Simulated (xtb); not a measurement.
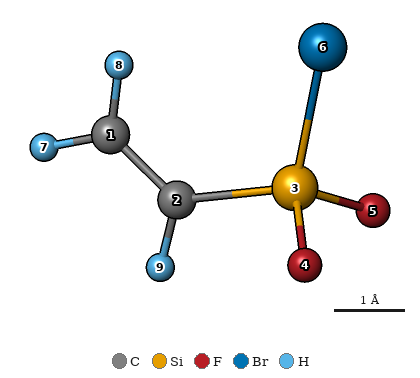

Figure 1. The starting structure (ball-and-stick view, seen at a tilt; atoms are numbered from 1 in the order of the input). Bond lengths as drawn: Br–Si 2.23 Å, C–C 1.33 Å, C–H 1.08 to 1.09 Å, C–Si 1.88 Å and F–Si 1.58 Å.

**C$_{2}$H$_{3}$BrF$_{2}$Si: geometry relaxation (part 1 of 2)**

C$_{2}$H$_{3}$BrF$_{2}$Si, computed with GFN1-xTB, ALPB solvent thf (xtb 6.7.1 later snapshot).

The geometry was optimised with GFN1-xTB.

Input file (mol.xyz):
```
9

C     -1.25959    -0.60582    -0.77886
C     -0.01732    -0.12144    -0.75442
Si     0.93238     0.47548     0.75767
F      2.27323    -0.36054     0.87871
F      1.37867     1.97699     0.51746
Br    -0.19740     0.33982     2.67989
H     -1.73916    -0.93053    -1.69612
H     -1.86662    -0.70473     0.11333
H      0.49582    -0.06924    -1.71767
```

File detailed.inp:
```
$gbsa
   gbsagrid=tight
$end
```

Launch command:
```bash
xtb mol.xyz --alpb thf -o --gfn 1 --input detailed.inp > out.txt
```

Log:
```
* xtb version 6.7.1
   ID    Z sym.   atoms
    1    6 C      1, 2
    2   14 Si     3
    3    9 F      4, 5
    4   35 Br     6
    5    1 H      7-9

           -------------------------------------------------
          |                Calculation Setup                |
           -------------------------------------------------

          program call               : xtb mol.xyz --alpb thf -o --gfn 1 --input detailed.inp
          coordinate file            : mol.xyz
          omp threads                :                     1

           -------------------------------------------------
          |                 G F N 1 - x T B                 |
           -------------------------------------------------

      * Hamiltonian:
        H0-scaling (s, p, d)           1.850000    2.250000    2.000000
        zeta-weighting                 0.000000
      * Dispersion:
        s8                             2.400000
        a1                             0.630000
        a2                             5.000000
        s9                             0.000000
      * Repulsion:
        kExp                           1.500000
        rExp                           1.000000
      * Coulomb:
        alpha                          2.000000
        third order                    atomic
        anisotropic                    false
      * Halogen bond correction:
        rad-scale                      1.300000
        damping                        0.440000

      * Solvation model:               ALPB
        Solvent                        thf
        Parameter file                 internal GFN1-xTB/ALPB
        Dielectric constant                7.6000E+00
        Reference state                gsolv [1 M gas/solution]
        Free energy shift                  6.2343E-03 Eh       3.9121E+00 kcal/mol
        Temperature                        2.9815E+02 K
        Density                            8.8300E-01 kg/L
        Solvent mass                       7.2106E+01 g/mol
        Interaction kernel             P16
        Born radius scaling (c1)           1.7918E+00
        Born radii integrator          GBOBC
        Born offset                        0.0000E+00 a0       0.0000E+00 AA
        H-bond correction              true
        Ion screening                  false
        Surface tension                    1.0000E-05 Eh       1.5569E+01 dyn/cm
        Grid points                               974 per atom

          ...................................................
          :                      SETUP                      :
          :.................................................:
          :  # basis functions                  42          :
          :  # atomic orbitals                  40          :
          :  # shells                           20          :
          :  # electrons                        36          :
          :  # halogen bonds                     0          :
          :  max. iterations                   250          :
          :  Hamiltonian                  GFN1-xTB          :
          :  restarted?                      false          :
          :  GBSA solvation                   true          :
          :  PC potential                    false          :
          :  electronic temp.          300.0000000     K    :
          :  accuracy                    1.0000000          :
          :  -> integral cutoff          0.2500000E+02      :
          :  -> integral neglect         0.1000000E-07      :
          :  -> SCF convergence          0.1000000E-05 Eh   :
          :  -> wf. convergence          0.2000000E-04 e    :
          :  Broyden damping             0.4000000          :
          :  net charge                          0          :
          :  unpaired electrons                  0          :
          ...................................................

 iter      E             dE          RMSdq      gap      omega  full diag
   1    -22.1878717 -0.221879E+02  0.844E+00    4.99       0.0  T
   2    -22.1916643 -0.379261E-02  0.504E+00    4.88       1.0  T
   3    -22.1581234  0.335409E-01  0.139E+00    4.63       1.0  T
   4    -22.1941282 -0.360048E-01  0.224E-01    4.86       1.0  T
   5    -22.1947297 -0.601492E-03  0.619E-02    4.87       1.0  T
   6    -22.1947340 -0.434738E-05  0.183E-02    4.87       1.8  T
   7    -22.1947349 -0.856615E-06  0.173E-03    4.86      19.2  T
   8    -22.1947349 -0.142369E-07  0.478E-04    4.86      69.7  T
   9    -22.1947349 -0.823874E-09  0.882E-05    4.86     377.7  T
  10    -22.1947349 -0.984102E-11  0.540E-05    4.86     617.0  T

   *** convergence criteria satisfied after 10 iterations ***

         #    Occupation            Energy/Eh            Energy/eV
      -------------------------------------------------------------
         1        2.0000           -0.8436475             -22.9568
       ...           ...                  ...                  ...
        12        2.0000           -0.5329713             -14.5029
        13        2.0000           -0.5089980             -13.8505
        14        2.0000           -0.4958493             -13.4927
        15        2.0000           -0.4610975             -12.5471
        16        2.0000           -0.4595558             -12.5051
        17        2.0000           -0.4522563             -12.3065
        18        2.0000           -0.4476231             -12.1804 (HOMO)
        19                         -0.2688777              -7.3165 (LUMO)
        20                         -0.1950343              -5.3072
        21                         -0.1566477              -4.2626
        22                         -0.1528628              -4.1596
        23                         -0.1168267              -3.1790
       ...                                ...                  ...
        40                          0.9158707              24.9221
      -------------------------------------------------------------
                  HL-Gap            0.1787454 Eh            4.8639 eV
             Fermi-level           -0.3582504 Eh           -9.7485 eV

 SCC (total)                   0 d,  0 h,  0 min,  0.009 sec
 SCC setup                      ...        0 min,  0.000 sec (  4.493%)
 Dispersion                     ...        0 min,  0.000 sec (  0.260%)
 classical contributions        ...        0 min,  0.000 sec (  0.077%)
 integral evaluation            ...        0 min,  0.002 sec ( 21.303%)
 iterations                     ...        0 min,  0.003 sec ( 36.161%)
 molecular gradient             ...        0 min,  0.003 sec ( 35.245%)
 printout                       ...        0 min,  0.000 sec (  2.305%)

         :::::::::::::::::::::::::::::::::::::::::::::::::::::
         ::                     SUMMARY                     ::
         :::::::::::::::::::::::::::::::::::::::::::::::::::::
         :: total energy             -22.045728612452 Eh    ::
         :: w/o Gsasa/hb/shift       -22.041094891314 Eh    ::
         :: gradient norm              0.008440577119 Eh/a0 ::
         :: HOMO-LUMO gap              4.863908587500 eV    ::
         ::.................................................::
         :: SCC energy               -22.194734889642 Eh    ::
         :: -> electrostatic           0.028044343156 Eh    ::
         :: -> Gsolv                  -0.007253064490 Eh    ::
         ::    -> Gelec               -0.002619343351 Eh    ::
         ::    -> Gsasa               -0.010417136581 Eh    ::
         ::    -> Ghb                 -0.000450871975 Eh    ::
         ::    -> Gshift               0.006234287418 Eh    ::
         :: repulsion energy           0.152514099175 Eh    ::
         :: dispersion energy         -0.003507821985 Eh    ::
         :: halogen bond corr.         0.000000000000 Eh    ::
         :: add. restraining           0.000000000000 Eh    ::
         :: total charge               0.000000000000 e     ::
         :::::::::::::::::::::::::::::::::::::::::::::::::::::

      -----------------------------------------------------------
     |                   =====================                   |
     |                        A N C O P T                        |
     |                   =====================                   |
     |               Approximate Normal Coordinate               |
     |                Rational Function Optimizer                |
      -----------------------------------------------------------

          ...................................................
          :                      SETUP                      :
          :.................................................:
          :   optimization level            normal          :
          :   max. optcycles                   200          :
          :   ANC micro-cycles                  20          :
          :   degrees of freedom                21          :
          :.................................................:
          :   RF solver                   davidson          :
          :   write xtbopt.log                true          :
          :   linear?                        false          :
          :   energy convergence         0.5000000E-05 Eh   :
          :   grad. convergence          0.1000000E-02 Eh/α :
          :   maximum RF displ.          1.0000000          :
          :   Hlow (freq-cutoff)         0.1000000E-01      :
          :   Hmax (freq-cutoff)         5.0000000          :
          :   S6 in model hess.         20.0000000          :
          ...................................................

generating ANC from exact Hessian ...
Using Lindh-Hessian (1995)
 Shifting diagonal of input Hessian by    6.2486354233543834E-003
 Lowest  eigenvalues of input Hessian
    0.000000    0.000000    0.000000    0.000000    0.000000    0.000000
    0.010000    0.010197    0.015366    0.021783    0.028117    0.031841
    0.042776    0.056151    0.080731    0.098683    0.126125    0.179411
 Highest eigenvalues
    0.675100    0.989669    1.344534    1.583475    1.824030    1.919529

........................................................................
.............................. CYCLE    1 ..............................
........................................................................

 iter      E             dE          RMSdq      gap      omega  full diag
   1    -22.1947349 -0.221947E+02  0.722E-06    4.86       0.0  T
   2    -22.1947349 -0.675016E-13  0.554E-06    4.86    6012.4  T
   3    -22.1947349 -0.731859E-12  0.151E-06    4.86   22004.9  T
     SCC iter.                  ...        0 min,  0.001 sec
     gradient                   ...        0 min,  0.003 sec
 * total energy  :   -22.0457286 Eh     change       -0.1525180E-10 Eh
   gradient norm :     0.0084407 Eh/α   predicted     0.0000000E+00 (-100.00%)
   displ. norm   :     0.0764066 α      lambda       -0.1192690E-03
   maximum displ.:     0.0742999 α      in ANC's #2, #5, #9, ...

........................................................................
.............................. CYCLE    2 ..............................
........................................................................

 iter      E             dE          RMSdq      gap      omega  full diag
   1    -22.1949586 -0.221950E+02  0.182E-02    4.86       0.0  T
   2    -22.1949627 -0.414887E-05  0.817E-03    4.86       4.1  T
   3    -22.1949630 -0.325430E-06  0.457E-03    4.86       7.3  T
   4    -22.1949634 -0.353296E-06  0.241E-03    4.86      13.8  T
   5    -22.1949634 -0.327660E-07  0.296E-04    4.86     112.6  T
   6    -22.1949634 -0.192749E-09  0.120E-04    4.86     278.9  T
   7    -22.1949634 -0.186766E-10  0.309E-05    4.86    1078.1  T
     SCC iter.                  ...        0 min,  0.002 sec
     gradient                   ...        0 min,  0.003 sec
 * total energy  :   -22.0457877 Eh     change       -0.5912032E-04 Eh
   gradient norm :     0.0050401 Eh/α   predicted    -0.5998158E-04 (   1.46%)
   displ. norm   :     0.0258417 α      lambda       -0.4702174E-04
   maximum displ.:     0.0186417 α      in ANC's #5, #2, #7, ...

........................................................................
.............................. CYCLE    3 ..............................
........................................................................

 iter      E             dE          RMSdq      gap      omega  full diag
   1    -22.1942272 -0.221942E+02  0.134E-02    4.85       0.0  T
   2    -22.1942281 -0.891459E-06  0.759E-03    4.85       4.4  T
   3    -22.1942287 -0.621211E-06  0.477E-03    4.85       7.0  T
   4    -22.1942289 -0.214086E-06  0.142E-03    4.85      23.5  T
   5    -22.1942289 -0.387707E-08  0.376E-04    4.85      88.7  T
   6    -22.1942289 -0.272156E-09  0.142E-04    4.85     235.5  T
   7    -22.1942289 -0.851479E-10  0.130E-05    4.85    2569.4  T
     SCC iter.                  ...        0 min,  0.002 sec
     gradient                   ...        0 min,  0.003 sec
 * total energy  :   -22.0458153 Eh     change       -0.2753475E-04 Eh
   gradient norm :     0.0034458 Eh/α   predicted    -0.2352745E-04 ( -14.55%)
   displ. norm   :     0.0382431 α      lambda       -0.5009671E-04
   maximum displ.:     0.0359887 α      in ANC's #5, #14, #19, ...

........................................................................
.............................. CYCLE    4 ..............................
........................................................................

 iter      E             dE          RMSdq      gap      omega  full diag
   1    -22.1943831 -0.221944E+02  0.241E-02    4.83       0.0  T
   2    -22.1943907 -0.755438E-05  0.134E-02    4.84       2.5  T
   3    -22.1943942 -0.357011E-05  0.497E-03    4.84       6.7  T
   4    -22.1943947 -0.413638E-06  0.142E-03    4.84      23.5  T
   5    -22.1943947  0.313893E-09  0.573E-04    4.84      58.2  T
   6    -22.1943947 -0.120916E-08  0.989E-05    4.84     337.1  T
   7    -22.1943947 -0.505267E-10  0.409E-05    4.84     814.7  T
     SCC iter.                  ...        0 min,  0.002 sec
     gradient                   ...        0 min,  0.003 sec
 * total energy  :   -22.0458265 Eh     change       -0.1125638E-04 Eh
   gradient norm :     0.0026588 Eh/α   predicted    -0.2508344E-04 ( 122.84%)
   displ. norm   :     0.0128113 α      lambda       -0.1411328E-04
   maximum displ.:     0.0095750 α      in ANC's #5, #9, #2, ...

........................................................................
.............................. CYCLE    5 ..............................
........................................................................

 iter      E             dE          RMSdq      gap      omega  full diag
   1    -22.1941893 -0.221942E+02  0.886E-03    4.85       0.0  T
   2    -22.1941902 -0.817994E-06  0.548E-03    4.84       6.1  T
   3    -22.1941907 -0.575750E-06  0.225E-03    4.84      14.8  T
   4    -22.1941908 -0.477429E-07  0.102E-03    4.84      32.6  T
   5    -22.1941908  0.179412E-11  0.120E-04    4.84     278.3  T
   6    -22.1941908 -0.111520E-09  0.287E-05    4.84    1160.8  T
     SCC iter.                  ...        0 min,  0.002 sec
     gradient                   ...        0 min,  0.003 sec
 * total energy  :   -22.0458342 Eh     change       -0.7724328E-05 Eh
   gradient norm :     0.0005846 Eh/α   predicted    -0.7058848E-05 (  -8.62%)
   displ. norm   :     0.0052640 α      lambda       -0.9183701E-06
   maximum displ.:     0.0028973 α      in ANC's #7, #9, #2, ...

........................................................................
.............................. CYCLE    6 ..............................
........................................................................

 iter      E             dE          RMSdq      gap      omega  full diag
   1    -22.1941347 -0.221941E+02  0.875E-04    4.85       0.0  T
   2    -22.1941347 -0.169869E-09  0.506E-04    4.85      65.9  T
   3    -22.1941347  0.218048E-09  0.130E-04    4.85     255.6  T
   4    -22.1941347 -0.229527E-09  0.550E-05    4.85     606.5  T
     SCC iter.                  ...        0 min,  0.001 sec
     gradient                   ...        0 min,  0.003 sec
 * total energy  :   -22.0458350 Eh     change       -0.7311389E-06 Eh
   gradient norm :     0.0002409 Eh/α   predicted    -0.4585742E-06 ( -37.28%)
   displ. norm   :     0.0049542 α      lambda       -0.4138038E-06
   maximum displ.:     0.0019458 α      in ANC's #5, #14, #8, ...

   *** GEOMETRY OPTIMIZATION CONVERGED AFTER 6 ITERATIONS ***
```

Timing: the xtb run behind this (9 atoms in its input) took 0.08 s on one thread of Arm Neoverse V1. The host was shared with other jobs, which can slow a run.
